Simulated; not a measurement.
## Single-point calculation, with input and output: WS

The run: single-point calculation of WS (P6₃/mmc, 4 atoms in the cell). Method and program: DFT r2SCAN+U, scalar-relativistic, plane waves, PAW, Ueff = 6.2 eV on W d, spin-polarised.

The structure was built on a prototype by a generator; it need not be a known phase. Figures and captions count atoms from 1; the log counts them from 0 in places.

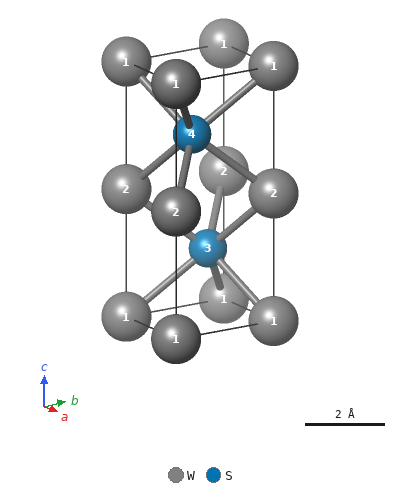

Figure 1. The structure as given in the input (ball-and-stick view of the cell of the calculation, seen slightly off an axis; atoms are numbered from 1 in the order of the input). An atom can appear more than once, as a periodic image.

## Input file
```yaml
crystal:
  lattice:
    - [3.8333239847, 0.0, 0.0]
    - [-1.9166619923, 3.3197559517, 0.0]
    - [0.0, 0.0, 6.6179555125]
  atoms:
    - { symbol: W, position: [0.0, 0.0, 0.0], spin: 1.0 }
    - { symbol: W, position: [0.0, 0.0, 0.5], spin: 1.0 }
    - { symbol: S, position: [0.3333333333, 0.6666666667, 0.25] }
    - { symbol: S, position: [0.6666666667, 0.3333333333, 0.75] }
basis:
  ecutwfc: 500
kpoints:
  mp_grid: { grid: [12, 12, 6] }
hamiltonian:
  xc: r2scan
  hubbard: { sites: [{ species: W, l: d, u_eff: 6.2 }] }
scf:
  occupations: { method: gaussian, width: 0.1 }
output:
  forces: true
  stress: true
  eigenvalues: true
  populations: true
  write_density: true
  write_potential: true
  elf: true
  volumetric_format: npy
magnetization:
  spin_polarized: true
```

Hardware: 1 thread of Intel Xeon @ 2.70GHz, 189 GiB of memory available, shared host.

Launch command:
```bash
dft run input.yaml --threads 1 --pin off --max-ram 2560MiB --backend cpu --events-out ev --progress --plain --runs-dir out
```

## The program's output
```
W: projections on atomic orbitals take those of the free atom [Kr 4d10 4f14] 5s2 5p6 5d4 6s2, of charge +0.00 (hamiltonian.pseudopotentials.projection_atoms); the dataset's partial waves leave at most 6.5e-5 of an orbital's norm unspanned inside its sphere
S: projections on atomic orbitals take those of the free atom [Ne] 3s2 3p4, of charge +0.00 (hamiltonian.pseudopotentials.projection_atoms); the dataset's partial waves leave at most 1.6e-7 of an orbital's norm unspanned inside its sphere
Engine: dft, x86_64-unknown-linux-gnu
Pseudopotentials: kind: paw
Pseudopotential: W, paw, valence charge 14, recommended cutoff 500 eV (meta_gga), W.paw
Pseudopotential: S, paw, valence charge 6, recommended cutoff 500 eV (meta_gga), S.paw
Functional definition: r2SCAN
  parameter k0 = 0.174
  parameter k1 = 0.065
  parameter a1 = 4.9479
  exchange = r2scan_x(k0 = k0, k1 = k1, a1 = a1)
  correlation = r2scan_c
Crystal: 4 atoms, lattice volume = 84.218 Å³
Basis set: ecut = 500 eV, 2071 PW (Γ), exchange–correlation on 120×120×200 points (64 copies of the dense FFT grid, shifted against one another)
Bands: 26, of which v1, the nominal top of the filled ones, is band 20 counted from 1 (19 counted from 0)
Symmetry: 24 space group operations
Space group: P63/mmc (ITA 194), of the structure as read, at distance tolerance 4.4e-5 Å
Magnetic group: BNS 194.263 (UNI 1493), of the structure as read, at distance tolerance 4.4e-5 Å
k-points: 76 of 864
Non-local potential: W, projectors of the file, l = 0: 3, l = 1: 2, l = 2: 2, l = 3: 1
Non-local potential: S, projectors of the file, l = 0: 2, l = 1: 2, l = 2: 2
PAW form: soft (Blöchl's): semilocal exchange-correlation on the pseudo side does not see the compensation charge
PAW frozen core: W, regenerated for the run's functional (the file was generated under x = pbe(κ = 0.804, μ = 0.2195149727645171), c = pbe(β = 0.06672455060314922))
PAW frozen core: S, regenerated for the run's functional (the file was generated under x = pbe(κ = 0.804, μ = 0.2195149727645171), c = pbe(β = 0.06672455060314922))
PAW one-centre angular grid: W, 590 points (default); XC on 160 Gauss nodes
PAW one-centre angular grid: S, 302 points (default); XC on 160 Gauss nodes
Initial density: superposition of atomic densities (chi_scale 0.1, normalization cell)
Starting moments: Σ|m| = 2 μB on 2 of 4 sites
Initial wavefunctions: pseudopotential atomic-orbital guess
Functional: x = r2scan, c = r2scan; τ floored in thin density (d = 2e-4 eV/Å³)
iter 1 solved again at ethr=2.17e-3 eV; its pass at ethr=3.10e-3 eV (dr2=8.68e-1 eV) is discarded
SCF iter   1: F=—  HF=-22586.516464 eV  |F-HF|=—  |Δ(HF+E_count)|=         —  Δρ=3.37e-2 (↑2.57e-2 ↓3.37e-2)  dr2=8.68e-1  dr2_τ=8.58e-2  dr2_m=4.96e-1  M=4.169 μB ∫|m|=4.211 μB  β_m=1.00  ethr=2.17e-3  ⟨swp⟩=1.0  Hψ=22609  notcnv=0
preconditioner: auto → Kerker (q_TF=auto, 2.410 Å⁻¹)  [metal: Δε(μ)=0.005 eV  Ē_g=7.283 eV  σ=0.100 eV  W_gap=0.03  n_scr=22 (ndim 8)  ℏωp=19.8 eV  f_vac=0.000  D(μ)=5.26/eV (n_scr^D=42)]
spin=Collinear: Kerker preconditioning applied to the charge; magnetization (m = ρ↑ − ρ↓) channel mixes plain (no charge-response kernel on spin).
SCF iter   2: F=—  HF=-22589.517919 eV  |F-HF|=—  |Δ(HF+E_count)|=    3.00e0  Δρ=2.78e-2 (↑2.78e-2 ↓2.57e-2)  dr2=3.08e-1  dr2_τ=6.08e-2  dr2_m=4.32e-1  M=6.178 μB ∫|m|=6.288 μB  β_m=1.00  ethr=2.17e-3  ⟨swp⟩=2.1  Hψ=7077  notcnv=0  defer=2  κ⁻¹=1.0e0(r=1)
SCF iter   3: F=—  HF=-22591.921029 eV  |F-HF|=—  |Δ(HF+E_count)|=    2.40e0  Δρ=1.62e-2 (↑1.62e-2 ↓1.18e-2)  dr2=2.38e-1  dr2_τ=1.16e-2  dr2_m=7.76e-2  M=6.831 μB ∫|m|=7.102 μB  β_m=1.00  ethr=7.69e-4  ⟨swp⟩=2.7  Hψ=8698  notcnv=0  defer=143  κ⁻¹=1.8e-2(r=2)
SCF iter   4: F=—  HF=-22593.220653 eV  |F-HF|=—  |Δ(HF+E_count)|=    1.30e0  Δρ=6.86e-3 (↑6.86e-3 ↓6.44e-3)  dr2=4.14e-2  dr2_τ=2.89e-3  dr2_m=2.70e-2  M=7.301 μB ∫|m|=7.641 μB  β_m=1.00  ethr=5.95e-4  ⟨swp⟩=2.8  Hψ=7486  notcnv=0  defer=182  κ⁻¹=4.9e-3(r=3)
SCF iter   5: F=—  HF=-22594.032687 eV  |F-HF|=—  |Δ(HF+E_count)|=   8.12e-1  Δρ=6.92e-3 (↑6.92e-3 ↓6.46e-3)  dr2=3.87e-2  dr2_τ=2.34e-3  dr2_m=2.24e-2  M=7.745 μB ∫|m|=8.117 μB  β_m=1.00  ethr=1.04e-4  ⟨swp⟩=7.6  Hψ=34072  notcnv=0  defer=89  κ⁻¹=2.5e-3(r=4)
automatic band count: the SCF goes on with 31 bands, as 26 were too few: the levels above may hold too much charge
SCF iter   6: F=—  HF=-22594.635022 eV  |F-HF|=—  |Δ(HF+E_count)|=   6.02e-1  Δρ=8.61e-3 (↑8.61e-3 ↓6.83e-3)  dr2=9.25e-2  dr2_τ=1.22e-3  dr2_m=1.32e-2  M=8.000 μB ∫|m|=8.432 μB  β_m=1.00  ethr=9.68e-5  ⟨swp⟩=2.1  Hψ=8486  notcnv=0  defer=691  κ⁻¹=1.4e-3(r=5)
SCF iter   7: F=—  HF=-22595.029066 eV  |F-HF|=—  |Δ(HF+E_count)|=   3.94e-1  Δρ=3.81e-3 (↑3.81e-3 ↓2.26e-3)  dr2=2.31e-2  dr2_τ=2.64e-4  dr2_m=2.50e-3  M=8.000 μB ∫|m|=8.556 μB  β_m=1.00  ethr=9.68e-5  ⟨swp⟩=2.1  Hψ=7506  notcnv=0  defer=691  κ⁻¹=9.6e-5(r=6)
SCF iter   8: F=—  HF=-22595.233680 eV  |F-HF|=—  |Δ(HF+E_count)|=   2.05e-1  Δρ=3.80e-3 (↑3.80e-3 ↓2.09e-3)  dr2=2.86e-2  dr2_τ=1.33e-4  dr2_m=1.50e-3  M=8.000 μB ∫|m|=8.641 μB  β_m=1.20  ethr=5.77e-5  ⟨swp⟩=1.7  Hψ=4912  notcnv=0  defer=695
Mixer restart at iter 8: flushing history
spin-set hold released at iteration 8 (site moments contracting): the magnetisation degrees of freedom join the quasi-Newton model from the next iteration; the mixer history was flushed
SCF iter   9: F=—  HF=-22595.340563 eV  |F-HF|=—  |Δ(HF+E_count)|=   1.07e-1  Δρ=2.69e-3 (↑2.69e-3 ↓2.25e-3)  dr2=2.36e-2  dr2_τ=9.06e-5  dr2_m=2.45e-4  M=8.000 μB ∫|m|=8.713 μB  β_m=1.20  ethr=5.77e-5  ⟨swp⟩=1.9  Hψ=5863  notcnv=0  defer=697  κ⁻¹=1.0e0(r=1)
SCF iter  10: F=—  HF=-22595.464979 eV  |F-HF|=—  |Δ(HF+E_count)|=   1.24e-1  Δρ=1.25e-3 (↑1.11e-3 ↓1.25e-3)  dr2=6.07e-3  dr2_τ=7.05e-5  dr2_m=6.28e-5  M=8.000 μB ∫|m|=8.876 μB  β_m=1.20  ethr=5.77e-5  ⟨swp⟩=2.6  Hψ=7828  notcnv=0  defer=702  κ⁻¹=6.3e-3(r=2)
SCF iter  11: F=—  HF=-22595.465980 eV  |F-HF|=—  |Δ(HF+E_count)|=   1.00e-3  Δρ=7.82e-4 (↑7.62e-4 ↓7.82e-4)  dr2=2.34e-3  dr2_τ=1.72e-5  dr2_m=4.59e-5  M=8.000 μB ∫|m|=8.870 μB  β_m=1.20  ethr=1.52e-5  ⟨swp⟩=1.3  Hψ=5151  notcnv=0  defer=708  κ⁻¹=4.1e-3(r=3)
SCF iter  12: F=—  HF=-22595.466582 eV  |F-HF|=—  |Δ(HF+E_count)|=   6.02e-4  Δρ=3.45e-4 (↑3.45e-4 ↓3.28e-4)  dr2=3.94e-4  dr2_τ=5.75e-6  dr2_m=5.52e-6  M=8.000 μB ∫|m|=8.871 μB  β_m=1.20  ethr=5.85e-6  ⟨swp⟩=2.3  Hψ=5853  notcnv=0  defer=710  κ⁻¹=1.6e-3(r=4)
SCF iter  13: F=—  HF=-22595.466690 eV  |F-HF|=—  |Δ(HF+E_count)|=   1.08e-4  Δρ=1.77e-4 (↑1.74e-4 ↓1.77e-4)  dr2=1.05e-4  dr2_τ=1.85e-6  dr2_m=4.21e-7  M=8.000 μB ∫|m|=8.876 μB  β_m=1.20  ethr=9.85e-7  ⟨swp⟩=2.1  Hψ=5695  notcnv=0  defer=708  κ⁻¹=1.5e-4(r=5)
SCF iter  14: F=—  HF=-22595.466749 eV  |F-HF|=—  |Δ(HF+E_count)|=   5.84e-5  Δρ=8.87e-5 (↑8.87e-5 ↓8.34e-5)  dr2=2.58e-5  dr2_τ=3.61e-7  dr2_m=9.40e-7  M=8.000 μB ∫|m|=8.876 μB  β_m=1.20  ethr=2.61e-7  ⟨swp⟩=2.4  Hψ=6324  notcnv=0  defer=709  κ⁻¹=7.9e-5(r=6)
SCF iter  15: F=—  HF=-22595.466766 eV  |F-HF|=—  |Δ(HF+E_count)|=   1.74e-5  Δρ=4.28e-5 (↑3.97e-5 ↓4.28e-5)  dr2=4.25e-6  dr2_τ=9.80e-8  dr2_m=8.53e-8  M=8.000 μB ∫|m|=8.875 μB  β_m=1.20  ethr=6.45e-8  ⟨swp⟩=2.5  Hψ=6646  notcnv=0  defer=724  κ⁻¹=1.3e-5(r=7)
SCF iter  16: F=—  HF=-22595.466768 eV  |F-HF|=—  |Δ(HF+E_count)|=   2.06e-6  Δρ=2.82e-5 (↑2.82e-5 ↓2.70e-5)  dr2=1.99e-6  dr2_τ=2.88e-8  dr2_m=1.06e-8  M=8.000 μB ∫|m|=8.874 μB  β_m=1.20  ethr=1.06e-8  ⟨swp⟩=2.2  Hψ=5543  notcnv=0  defer=724  κ⁻¹=2.9e-6(r=8)
SCF iter  17: F=—  HF=-22595.466769 eV  |F-HF|=—  |Δ(HF+E_count)|=   1.24e-6  Δρ=8.97e-6 (↑8.97e-6 ↓7.77e-6)  dr2=2.19e-7  dr2_τ=3.86e-9  dr2_m=5.08e-9  M=8.000 μB ∫|m|=8.874 μB  β_m=1.20  ethr=4.98e-9  ⟨swp⟩=2.1  Hψ=6404  notcnv=0  defer=724  κ⁻¹=8.3e-7(r=8)
SCF iter  18: F=-22595.466770 eV  HF=-22595.466770 eV  |F-HF|=9.25e-8  |Δ(HF+E_count)|=   9.13e-8  Δρ=5.91e-6 (↑5.64e-6 ↓5.91e-6)  dr2=7.60e-8  dr2_τ=1.70e-9  dr2_m=3.96e-10  M=8.000 μB ∫|m|=8.874 μB  ethr=2.50e-10  ⟨swp⟩=13.7  Hψ=31096  notcnv=0
SCF 1 converged in 18 iterations: F = -22595.466770 eV  dr2 = 7.60e-8
  greatest PAW one-centre occupation: 1.000 electrons in one spin orbital (limit 2), on the W atom at site 1 (counted from 0), in its partial waves of l = 0
Bands: 31, of which v1, the nominal top of the filled ones, is band 20 counted from 1 (19 counted from 0)
Symmetry: 8 space group operations
k-points: 172 of 864
Initial density: read from a saved state, or passed on in memory by an earlier SCF of this step, an earlier step, the calling program or the single point that the run made first
Starting moments: Σ|m| = 2 μB on 2 of 4 sites; this step starts from the density that it was given
Initial wavefunctions: those read from a saved state, or passed on in memory by an earlier step or the calling program
iter 1 solved again at ethr=1.90e-10 eV; its pass at ethr=2.50e-6 eV (dr2=7.60e-8 eV) is discarded
SCF iter   1: F=-22595.466770 eV  HF=-22595.466770 eV  |F-HF|=9.25e-8  |Δ(HF+E_count)|=         —  Δρ=5.91e-6 (↑5.64e-6 ↓5.91e-6)  dr2=7.60e-8  dr2_τ=1.70e-9  dr2_m=3.96e-10  M=8.000 μB ∫|m|=8.874 μB  ethr=1.90e-10  ⟨swp⟩=1.0  Hψ=50558  notcnv=0
preconditioner: auto → Kerker (q_TF=auto, 2.410 Å⁻¹)  [metal: Δε(μ)=0.010 eV  Ē_g=11.161 eV  σ=0.100 eV  W_gap=0.06  n_scr=22 (ndim 8)  ℏωp=19.8 eV  f_vac=0.000  D(μ)=0.75/eV (n_scr^D=2)]
spin=Collinear: Kerker preconditioning applied to the charge; magnetization (m = ρ↑ − ρ↓) channel mixes plain (no charge-response kernel on spin).
SCF iter   2: F=-22595.466770 eV  HF=-22595.466770 eV  |F-HF|=1.28e-9  |Δ(HF+E_count)|=   1.16e-7  Δρ=2.06e-6 (↑2.06e-6 ↓1.13e-6)  dr2=5.68e-9  dr2_τ=5.02e-10  dr2_m=6.20e-10  M=8.000 μB ∫|m|=8.874 μB  ethr=1.90e-10  ⟨swp⟩=1.0  Hψ=41690  notcnv=0
SCF 2 converged in 2 iterations: F = -22595.466770 eV  dr2 = 5.68e-9
this state was not tested for a lower state beside it, because the mixer in use, unlike msr1, does not test its closes by its own steps (another_mixer; see scf.mixing.algorithm and scf.lower_state_search)
SCF converged after 18 iterations
Magnetization: 8.0000 μB (24.0000 up, 16.0000 down)
Absolute magnetization: 8.8738 μB (∫|ρ↑−ρ↓|, with the PAW one-centre terms)
Spin contamination: 0.3265 ħ² per cell (⟨S²⟩ above its minimum at these occupations)
Per-site moments (μB) at R_I (Å): [(3.0867510067756654, 1.139833694067183), (3.086751006775666, 1.139833694067183), (-0.18762093275090969, 1.139833694067183), (-0.18762093275090955, 1.139833694067183)]
Free energy (F): -22595.466770 eV
Harris-Foulkes:  -22595.466770 eV  (|F-HF|=9.25e-8)
Internal energy: -22595.463036 eV  (E = F + TS)
E sigma→0 (E₀):  -22595.464903 eV
Entropy (-TS):   -0.003734 eV (-0.933 meV/atom)
Fermi energy:    11.927442 eV
--- Per-component energies (eV) ---
  E_band       = -447.715922
  E_kinetic    = 1120.740765
  E_local      = -2282.605764  (includes V_loc(G=0)·N_el)
  E_nonlocal   = 70.539318
  E_hartree    = 808.844431
  E_xc         = -678.803498
  E_vxc        = -708.387145  (∫ρ·V_xc dr)
  E_hubbard    = 4.531971  (on-site DFT+U / exact-exchange correction)
  E_vhub       = -20.213255  (the Hubbard potential's part of the band-sum identity)
  E_paw        = -18410.663664  (= ΣΔE_a)
  E_vpaw       = -283.376210  (= ΣTr[D̂ρ^β])
  E_aug_tail   = -0.000099  (compensation charges beyond the density's cutoff)
  E_vtau       = 37.894977  (kinetic-family band-sum trace: ∫τ·v_τ [+ j·A + Jᵃ·Aᵃ] dr)
  E_ewald      = -3226.651064
  E_core_change = -1.395431  (= ΣΔE_core)
  E_smearing   = -0.003734  (= −TS)
  E_closure    = 0.000000  (closes the sum)
  Σ components = -22595.466770   (vs F -22595.466770, Δ=0.00e0)
--- Forces (eV/Å), atoms counted from 1 ---
  atom   1  W      0.00000000    -0.00000000     0.00000000
  atom   2  W      0.00000000    -0.00000000     0.00000000
  atom   3  S     -0.00000000    -0.00000000     0.00000000
  atom   4  S      0.00000000     0.00000000     0.00000000
  max |Σ_I F_I| component: 7.89e-31 eV/Å
--- Stress (GPa, compression-positive) ---
        0.040966      -0.000000       0.000000
        0.000000       0.040966       0.000000
        0.000000       0.000000       0.007761
  P = ⅓ Tr σ = 0.0299 GPa (0.299 kbar)
--- Band table (eV; the first three rows and the last of 152) ---
  k-point 0 ↑: bands = ["-64.5893", "-64.5845", "-28.7663", "-28.6232", "-28.6232", "-28.6096", "-28.6088", "-28.6088", "-3.5844", "-2.3791", "3.2395", "4.9887", "5.5701", "5.5701", "6.8370", "6.8370", "7.0578", "7.0578", "8.7010", "9.0560", "9.0560", "9.6624", "9.6624", "10.2881", "11.2831", "13.8269", "13.8269", "14.2588", "17.8784", "17.8784", "18.4928"]
  k-point 1 ↑: bands = ["-64.5878", "-64.5838", "-28.7575", "-28.6223", "-28.6223", "-28.6215", "-28.6098", "-28.6098", "-3.5178", "-2.4813", "3.4250", "5.0288", "5.6444", "5.6444", "6.9159", "6.9159", "6.9184", "6.9184", "8.2864", "8.6020", "8.6020", "9.7695", "10.2355", "10.2355", "11.8829", "13.5810", "13.5810", "14.5965", "18.1045", "18.1299", "18.1299"]
  k-point 2 ↑: bands = ["-64.5846", "-64.5827", "-28.7318", "-28.6530", "-28.6198", "-28.6198", "-28.6126", "-28.6126", "-3.3288", "-2.7383", "3.9263", "4.9837", "5.8594", "5.8594", "6.5754", "6.5754", "7.1578", "7.1578", "7.8121", "8.0325", "8.0325", "8.8016", "11.1227", "11.1227", "12.9326", "12.9326", "13.0502", "14.8574", "17.6215", "18.8096", "18.8096"]
  k-point 75 ↓: bands = ["-62.7855", "-62.7855", "-26.0697", "-26.0697", "-26.0110", "-26.0110", "-26.0105", "-26.0105", "-2.3491", "-2.3491", "6.3595", "6.3595", "6.4631", "6.4631", "7.5325", "7.5325", "15.2143", "15.2143", "16.5670", "16.5670", "16.9589", "16.9589", "17.0725", "17.0725", "17.1429", "17.1429", "18.7767", "18.7767", "18.8242", "18.8242", "20.9175"]
Occupation matrices written to [file]
--- Löwdin populations: 4 sites ---
  site symbol       q [e]    m [muB]
     0      W     13.3194     4.2611
     1      W     13.3194     4.2611
     2      S      6.5674    -0.3312
     3      S      6.5674    -0.3312
  spilling = 0.005658 (of n_electrons = 40.000000)
```

## File populations.tsv
```
# site	symbol	l	j	q_up	q_dn
# orbitals = lowdin
# n_electrons = 40.000000
# spilling = 0.005658
# projection_atom_W: [Kr 4d10 4f14] 5s2 5p6 5d4 6s2
# projection_atom_S: [Ne] 3s2 3p4
0	W	0_5S	-	0.996953	0.996207
0	W	0_6S	-	0.384705	0.216959
0	W	1_5P	-	2.998311	2.998137
0	W	2_5D	-	4.410310	0.317830
1	W	0_5S	-	0.996953	0.996207
1	W	0_6S	-	0.384705	0.216959
1	W	1_5P	-	2.998311	2.998137
1	W	2_5D	-	4.410310	0.317830
2	S	0_3S	-	0.937943	0.887476
2	S	1_3P	-	2.180152	2.561846
3	S	0_3S	-	0.937943	0.887476
3	S	1_3P	-	2.180152	2.561846
```

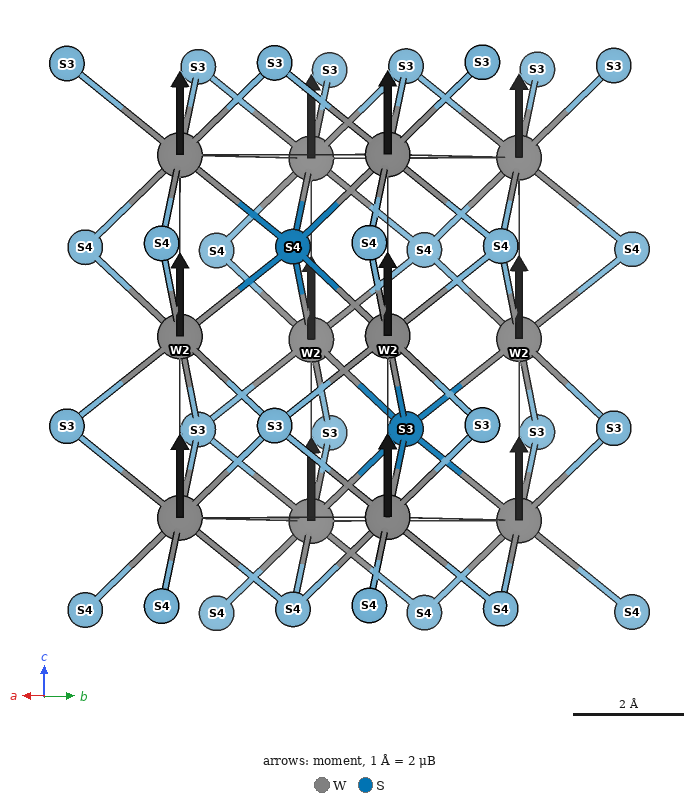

Figure 2. Magnetic moments of the sites as black arrows (ball-and-stick view of the cell of the calculation, seen at an oblique angle; neighbours outside the cell are drawn fainter; atoms are numbered from 1 in the order of the input); small moments hardly show. The run is collinear, so the axis drawn is arbitrary. Site moments: W1, W2 (3.09 μB); S3, S4 (−0.19 μB). They are counted near the atoms and needn't add up to the moment of the cell.

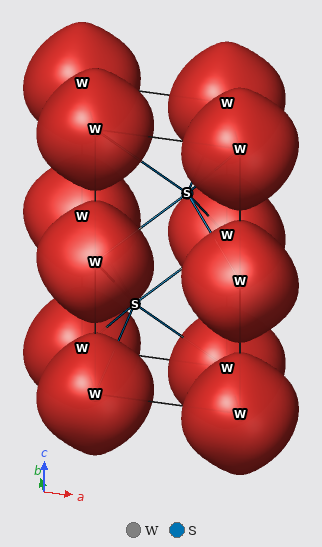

Figure 3. Isosurfaces of the spin density (up minus down) at +0.1 (red) and −0.1 e/Å³ (blue), seen at an oblique angle. Sticks mark near contacts. The outline is the cell set on symmetry axes. The cell of the calculation (4 atoms) carries 8.0 μB net. Only one sign reaches the isovalue. Core electrons are frozen (PAW), so the fields are smoothed inside the atomic spheres.

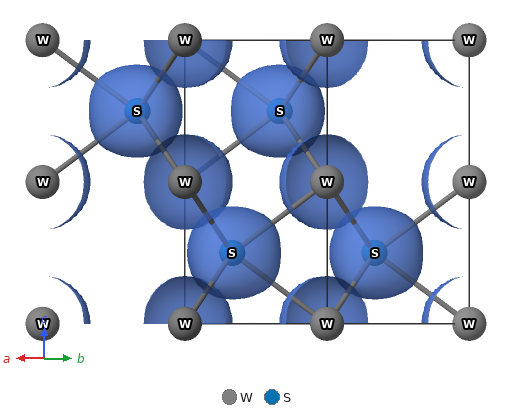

Figure 4. Isosurface of the valence electron density at 0.4 e/Å³ (blue), seen along [110]. Sticks mark near contacts. The outline is the cell set on symmetry axes. At this value the density breaks into separate islands; it holds about 75 % of the electrons treated as valence (semicore included). It is pinched off along the W–S (2.76 Å) contacts. On the grid the lowest density along these lines, outside the cores, is 0.3 e/Å³ (W–S, 2.76 Å).

## Summary

- outcome: converged
- space group (tolerance 0.01 Å): P6₃/mmc (194)
- electrons treated: 40
- free energy: −22595.4668 eV
- Fermi energy: 11.927 eV
- gap on the k-point mesh: none (metallic)
- net moment of the cell: 8.00 μB
- integrated absolute moment: 8.87 μB
- pressure: 0.03 GPa
- largest force (length of the vector): under 0.001 eV/Å
- wall time: 2.1 min
- peak memory: 1.5 GiB

The electronic state found may not be the lowest one. Notes on the run: the search outside the symmetry group is no proof of a minimum; the state was not tested for a lower one. Spin–orbit coupling is left out, which matters for W.
